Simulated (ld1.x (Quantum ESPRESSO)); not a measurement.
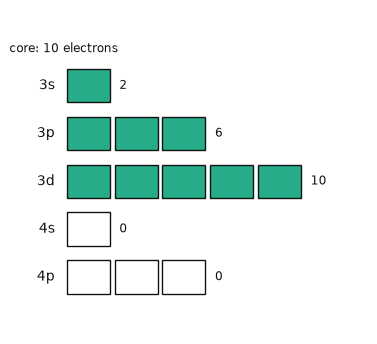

Fig. 1: The valence shells of the reference configuration: a box for each of the 2l + 1 orbitals, shaded by the share of the shell that is filled, with the electron count at the right.

Run report: Cu, pseudopotential generation

Copper (Cu, Z = 29), core [Ne], reference valence 3s2 3p6 3d10 4s0 4p0 (an ion of charge +1), valence charge 19. Computed at this level: ultrasoft potential, PBE, scalar-relativistic, made with ld1.x (Quantum ESPRESSO) 7.5.

**Input file**
```
 &input
   title='Cu', zed=29., rel=1, dft='PBE', iswitch=3,
   config='[Ar] 3d10 4s0 4p0',
   nld=3, rlderiv=1.70, eminld=-11.0, emaxld=5.0, deld=0.04
 /
 &inputp
   pseudotype=3, tm=.true., lloc=-1, rcloc=1.40,
   nlcc=.true., new_core_ps=.true., rcore=0.58,
   which_augfun='PSQ', rmatch_augfun_nc=.true.,
   file_pseudopw='Cu.UPF', file_wfcaegen='ae.wfc', file_wfcncgen='nc.wfc', file_beta='beta', file_chi='chi', file_wfcusgen='us.wfc'
 /
6
3S  1  0   2.00   0.00  1.10  1.30  0.0
4S  2  0   0.00   0.00  1.10  1.30  0.0
3P  2  1   6.00   0.00  1.35  1.55  0.0
4P  3  1   0.00   0.00  1.35  1.55  0.0
3D  3  2  10.00   0.00  1.30  1.55  0.0
3D  3  2   0.00  -0.55  1.30  1.55  0.0
 &test
   configts(1)='3s2 3p6 3d10 4s0 4p0'
 /
```

**Input of the test run**
```
 &input
   title='Cu', zed=29., rel=1, dft='PBE', iswitch=2,
   config='[Ar] 3d10 4s0 4p0'
 /
 &test
   file_pseudo='Cu.UPF', nconf=8,
   configts(1)='3s2 3p6 3d10 4s0 4p0',
   configts(2)='3s2 3p6 3d10 4s1 4p0',
   configts(3)='3s2 3p6 3d9 4s0 4p0',
   configts(4)='3s2 3p6 3d8 4s0 4p0',
   configts(5)='3s2 3p6 3d9 4s1 4p0',
   configts(6)='3s1 3p6 3d10 4s1 4p0',
   configts(7)='3s2 3p5 3d10 4s1 4p0',
   configts(8)='3s2 3p6 3d10 4s0 4p1'
 /
```

Run as:
```bash
ld1.x < Cu.in > Cu.out
```

**The program's output**
```
     Program LD1 v.7.5
     --------------------------- All-electron run ----------------------------

     Cu
     scalar relativistic calculation

     atomic number is 29.00
     dft =PBE   lsd =0 sic =0 latt =0  beta=0.20 tr2=1.0E-14
     Exchange-correlation= PBE
                           (   1   4   3   4   0   0   0)
     mesh =1199 r(mesh) = 100.25372 a.u. xmin = -7.00 dx = 0.01250
     1 Ry =  13.60569312 eV, c = 137.03599908

     n l     nl                  e(Ry)          e(Ha)          e(eV)
     1 0     1S 1( 2.00)      -651.1838      -325.5919     -8859.8063
     2 0     2S 1( 2.00)       -78.7058       -39.3529     -1070.8472
     2 1     2P 1( 6.00)       -68.0136       -34.0068      -925.3720
     3 0     3S 1( 2.00)        -9.0640        -4.5320      -123.3220
     3 1     3P 1( 6.00)        -5.9383        -2.9691       -80.7940
     3 2     3D 1(10.00)        -1.0039        -0.5019       -13.6584
     4 0     4S 1( 0.00)        -0.8741        -0.4370       -11.8926
     4 1     4P 1( 0.00)        -0.4814        -0.2407        -6.5500

     final scf error:  3.3E-15 reached in  29 iterations

     Etot =   -3309.102669 Ry,   -1654.551334 Ha,  -45022.635421 eV

     Ekin =    3358.342954 Ry,    1679.171477 Ha,   45692.583628 eV
     Encl =   -7950.462563 Ry,   -3975.231281 Ha, -108171.553815 eV
     Eh   =    1417.782233 Ry,     708.891117 Ha,   19289.909984 eV
     Exc  =    -134.765293 Ry,     -67.382646 Ha,   -1833.575218 eV

     normalization and overlap integrals

     s(1S/1S) =  1.000000  <r> =   0.0521  <r2> =    0.0037  r(max) =   0.0341
     s(2S/2S) =  1.000000  <r> =   0.2352  <r2> =    0.0653  r(max) =   0.1960
     s(2P/2P) =  1.000000  <r> =   0.2064  <r2> =    0.0523  r(max) =   0.1585
     s(3S/3S) =  1.000000  <r> =   0.7127  <r2> =    0.5876  r(max) =   0.6112
     s(3P/3P) =  1.000000  <r> =   0.7505  <r2> =    0.6670  r(max) =   0.6189
     s(3D/3D) =  1.000000  <r> =   1.0148  <r2> =    1.4229  r(max) =   0.6036
     s(4S/4S) =  1.000000  <r> =   2.5964  <r2> =    7.7782  r(max) =   2.1334
     s(4P/4P) =  1.000000  <r> =   3.4484  <r2> =   13.8362  r(max) =   2.8087

     ------------------------ End of All-electron run ------------------------

     --------------------- Generating US pseudopotential ---------------------

      Generating local potential from pseudized AE potential:
      Matching radius rcloc =   1.4000

      Local pseudo, rcloc= 1.395 Estimated cut-off energy=    12.40 Ry

      Computing core charge for nlcc:

       r > 0.58 : true rho core
      Core charge pseudized with two Bessel functions
      Integrated core pseudo-charge :   1.46
      Wfc-us  3S rcutus= 1.294  Estimated cut-off energy=    32.95 Ry
      Wfc-us  4S rcutus= 1.294  Estimated cut-off energy=    67.95 Ry
      Wfc-us  3P rcutus= 1.541  Estimated cut-off energy=    36.57 Ry
      Wfc-us  4P rcutus= 1.541  Estimated cut-off energy=    69.52 Ry
      Wfc-us  3D rcutus= 1.541  Estimated cut-off energy=    49.01 Ry
      Wfc-us  3D rcutus= 1.541  Estimated cut-off energy=    55.32 Ry

     Q pseudized with Bessel functions
     Expected ecutrho=     247.5465 due to l1=  2   l2=  2

     ------------------- End of pseudopotential generation -------------------

     --------------------------- All-electron run ----------------------------

     Cu
     scalar relativistic calculation

     atomic number is 29.00
     dft =PBE   lsd =0 sic =0 latt =0  beta=0.20 tr2=1.0E-14
     Exchange-correlation= PBE
                           (   1   4   3   4   0   0   0)
     mesh =1199 r(mesh) = 100.25372 a.u. xmin = -7.00 dx = 0.01250
     1 Ry =  13.60569312 eV, c = 137.03599908

     n l     nl                  e(Ry)          e(Ha)          e(eV)
     1 0     1S 1( 2.00)      -651.1838      -325.5919     -8859.8063
     2 0     2S 1( 2.00)       -78.7058       -39.3529     -1070.8472
     2 1     2P 1( 6.00)       -68.0136       -34.0068      -925.3720
     3 0     3S 1( 2.00)        -9.0640        -4.5320      -123.3220
     3 1     3P 1( 6.00)        -5.9383        -2.9691       -80.7940
     3 2     3D 1(10.00)        -1.0039        -0.5019       -13.6584
     4 0     4S 1( 0.00)        -0.8741        -0.4370       -11.8926
     4 1     4P 1( 0.00)        -0.4814        -0.2407        -6.5500

     final scf error:  3.3E-15 reached in  29 iterations

     Etot =   -3309.102669 Ry,   -1654.551334 Ha,  -45022.635421 eV

     Ekin =    3358.342954 Ry,    1679.171477 Ha,   45692.583628 eV
     Encl =   -7950.462563 Ry,   -3975.231281 Ha, -108171.553815 eV
     Eh   =    1417.782233 Ry,     708.891117 Ha,   19289.909984 eV
     Exc  =    -134.765293 Ry,     -67.382646 Ha,   -1833.575218 eV

     normalization and overlap integrals

     s(1S/1S) =  1.000000  <r> =   0.0521  <r2> =    0.0037  r(max) =   0.0341
     s(2S/2S) =  1.000000  <r> =   0.2352  <r2> =    0.0653  r(max) =   0.1960
     s(2P/2P) =  1.000000  <r> =   0.2064  <r2> =    0.0523  r(max) =   0.1585
     s(3S/3S) =  1.000000  <r> =   0.7127  <r2> =    0.5876  r(max) =   0.6112
     s(3P/3P) =  1.000000  <r> =   0.7505  <r2> =    0.6670  r(max) =   0.6189
     s(3D/3D) =  1.000000  <r> =   1.0148  <r2> =    1.4229  r(max) =   0.6036
     s(4S/4S) =  1.000000  <r> =   2.5964  <r2> =    7.7782  r(max) =   2.1334
     s(4P/4P) =  1.000000  <r> =   3.4484  <r2> =   13.8362  r(max) =   2.8087

     ------------------------ End of All-electron run ------------------------

     Computing logarithmic derivative in   1.69295
     Computing logarithmic derivative in   1.69295
     Computing the partial wave expansion
     R is outside the sphere for l=    0 j= 0.00
     R is outside the sphere for l=    0 j= 0.00
     R is outside the sphere for l=    1 j= 0.00
     R is outside the sphere for l=    1 j= 0.00
     R is outside the sphere for l=    2 j= 0.00
     R is outside the sphere for l=    2 j= 0.00

     ---------------------- Testing the pseudopotential ----------------------

     Cu
     scalar relativistic calculation

     atomic number is 29.00   valence charge is 19.00
     dft =PBE   lsd =0 sic =0 latt =0  beta=0.20 tr2=1.0E-14
     mesh =1199 r(mesh) = 100.25372 xmin = -7.00 dx = 0.01250

     n l     nl             e AE (Ry)        e PS (Ry)    De AE-PS (Ry)
     1 0     3S   1( 2.00)       -9.06400       -9.06399       -0.00001
     2 1     3P   1( 6.00)       -5.93825       -5.93825       -0.00000
     3 2     3D   1(10.00)       -1.00387       -1.00387        0.00000
     2 0     4S   1( 0.00)       -0.87409       -0.87408       -0.00000
     3 1     4P   1( 0.00)       -0.48142       -0.48141       -0.00000

     eps = 6.9E-17  iter =  6

     Etot =   -3309.102669 Ry,   -1654.551334 Ha,  -45022.635421 eV
     Etotps =  -404.895506 Ry,    -202.447753 Ha,   -5508.884005 eV

     Ekin =      57.697385 Ry,      28.848693 Ha,     785.012916 eV
     Encl =    -808.798724 Ry,    -404.399362 Ha,  -11004.267237 eV
     Ehrt =     347.654429 Ry,     173.827214 Ha,    4730.079471 eV
     Ecxc =     -44.411220 Ry,     -22.205610 Ha,    -604.245435 eV
     (Ecc =      -3.854315 Ry,      -1.927158 Ha,     -52.440632 eV)
     Epseu=      42.962624 Ry,      21.481312 Ha,     584.536280 eV

     ---------------------- End of pseudopotential test ----------------------
```

**Output of the test run (extracts)**
```
     ---------------------- Testing the pseudopotential ----------------------

     Cu
     scalar relativistic calculation

     atomic number is 29.00   valence charge is 19.00
     dft =PBE   lsd =0 sic =0 latt =0  beta=0.20 tr2=1.0E-14
     mesh =1199 r(mesh) = 100.25372 xmin = -7.00 dx = 0.01250

     n l     nl             e AE (Ry)        e PS (Ry)    De AE-PS (Ry)
     1 0     3S   1( 2.00)       -9.06400       -9.06399       -0.00001
     2 1     3P   1( 6.00)       -5.93825       -5.93825       -0.00000
     3 2     3D   1(10.00)       -1.00387       -1.00387        0.00000
     2 0     4S   1( 0.00)       -0.87409       -0.87408       -0.00000
     3 1     4P   1( 0.00)       -0.48142       -0.48141       -0.00000

     eps = 6.5E-17  iter =  6

     Etot =   -3309.102669 Ry,   -1654.551334 Ha,  -45022.635421 eV
     Etotps =  -404.895506 Ry,    -202.447753 Ha,   -5508.884005 eV

     Ekin =      57.697385 Ry,      28.848693 Ha,     785.012916 eV
     Encl =    -808.798724 Ry,    -404.399362 Ha,  -11004.267237 eV
     Ehrt =     347.654429 Ry,     173.827214 Ha,    4730.079471 eV
     Ecxc =     -44.411220 Ry,     -22.205610 Ha,    -604.245435 eV
     (Ecc =      -3.854315 Ry,      -1.927158 Ha,     -52.440632 eV)
     Epseu=      42.962624 Ry,      21.481312 Ha,     584.536280 eV

     ---------------------- End of pseudopotential test ----------------------
```

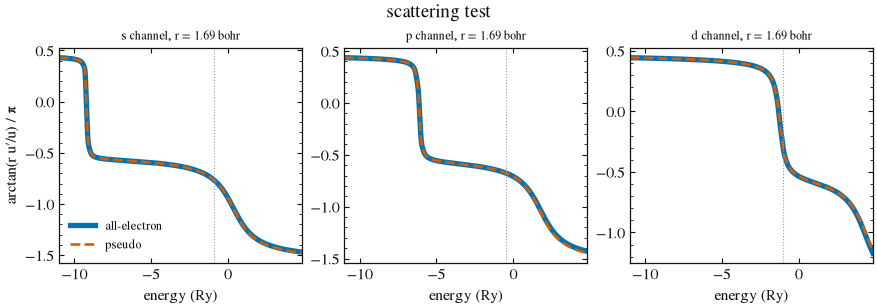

Fig. 2: Unwrapped phase arctan(r u′/u) in units of π against energy, all-electron (solid) and pseudo (dashed); the pseudo phase is matched to the all-electron one at the reference energy. Here u = r R(r). A near-vertical step is a level narrower than the spacing of the points behind the curves. The dotted line marks the reference energy of the channel.

- Ghost states: the plot shows none: the two phases stay within 0.07 rad of each other in all channels drawn. The separate test gives: no ghost state below the valence levels in the s, p, d, f channels.
- Range over which the phases agree within 0.05 rad: s: over the whole range drawn; p: up to about 1.8 Ry; d: up to about 4.2 Ry.
- First channel to depart above its reference energy: the p channel: its phase error passes 0.05 rad 2.3 Ry above its reference energy, against 5.2 Ry for d.

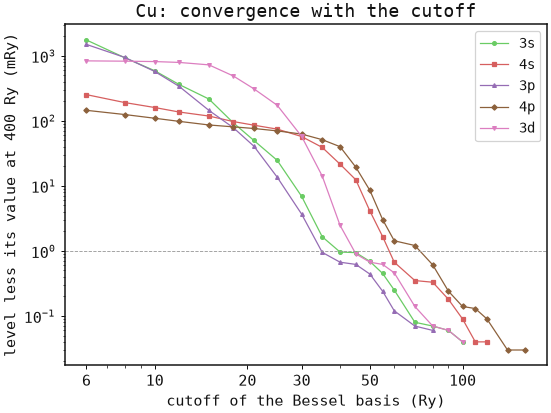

Fig. 3: The pseudo-atom Hamiltonian at the reference potential is diagonalised in spherical Bessel functions (20 bohr box) up to the cutoff. Curves: distance of each valence level from its value at 400 Ry.

- Cutoffs from which each level stays within 1 mRy: 3s: 40 Ry; 4s: 60 Ry; 3p: 35 Ry; 4p: 80 Ry; 3d: 45 Ry.
- Cutoffs for 10 and 1 mRy in the occupation-weighted sum of levels: 55 Ry and 90 Ry, on the ladder of cutoffs that was run.

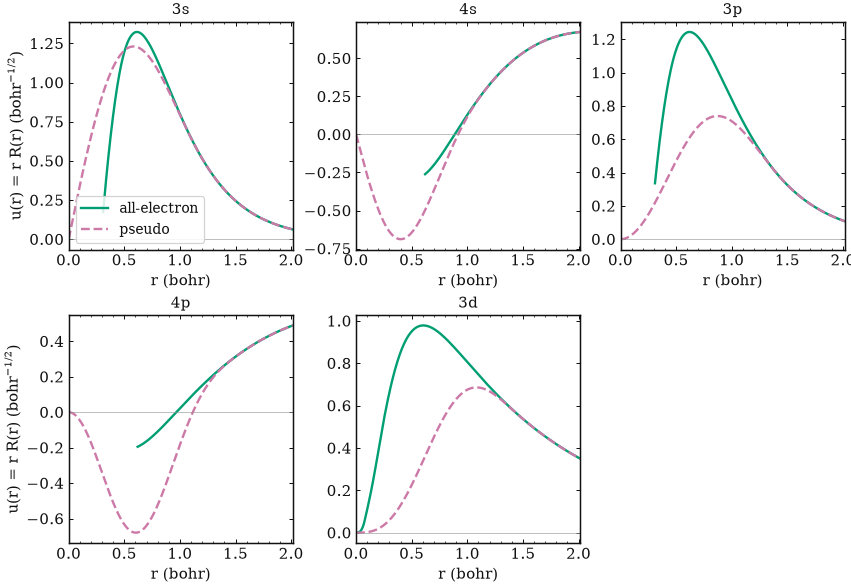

Fig. 4: Partial waves u(r) = r R(r), all-electron (solid) and pseudo (dashed). The innermost oscillations of some all-electron curves aren't drawn. Reference configuration 3s2 3p6 3d10 4s0 4p0.

- Matching radii: 3s at 1.30 bohr; 4s at 1.30 bohr; 3p at 1.55 bohr; 4p at 1.55 bohr; 3d at 1.55 bohr. The curves merge smoothly, so the plot gives these only roughly.
- Nodes of the pseudo-waves: 3s has no node; 4s has a node at about 0.9 bohr; 3p has no node; 4p has a node at about 1.1 bohr; 3d has no node. A node in 4s and 4p is allowed, since a lower shell of the same l is also in the valence.

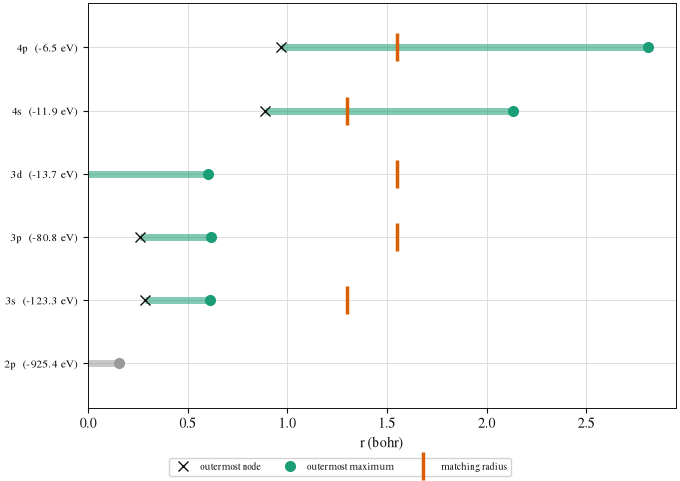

Fig. 5: Outer shells of the all-electron reference atom: each bar runs from the outermost node (or the nucleus) to the outermost maximum of u(r); the tick is the radius chosen for the pseudo-wave. Shells without a tick have no pseudo-wave of their own. Levels, nodes and maxima are from ld1.x, scalar-relativistic.

- Radii against the shells: 3s: 1.30 bohr, outside the maximum; 3p: 1.55 bohr, outside the maximum; 3d: 1.55 bohr, outside the maximum; 4s: 1.30 bohr, between node and maximum; 4p: 1.55 bohr, between node and maximum.

**Key numbers**

- outcome: generated
- cutoffs needed: 55 Ry and 90 Ry (the cutoffs, on a coarse ladder, from which the occupation-weighted sum of valence levels, in a spherical-Bessel basis at the reference potential, stays within 10 and 1 mRy of its value at 400 Ry); ghost states and empty shells don't enter this sum
- ghost test: no ghost state below the valence levels in the s, p, d, f channels (spherical-Bessel basis up to 400 Ry, 20 bohr box)
- configuration tests: test run stopped at test 1 of 7 (negative rho)
- lowest eigenvalue of the overlap operator S in a Bessel basis (separate test): 0.097 (p channel)
- density cutoff estimated by the generator: 248 Ry
- range over which the phases arctan(r u′/u) at the test radius agree within 0.05 rad (a looser test near the poles than one of phase shifts): s: over the whole range computed; p: up to about 1.8 Ry; d: up to about 4.2 Ry
- hardware: 1 CPU thread, shared host
- wall time: 0.76 s
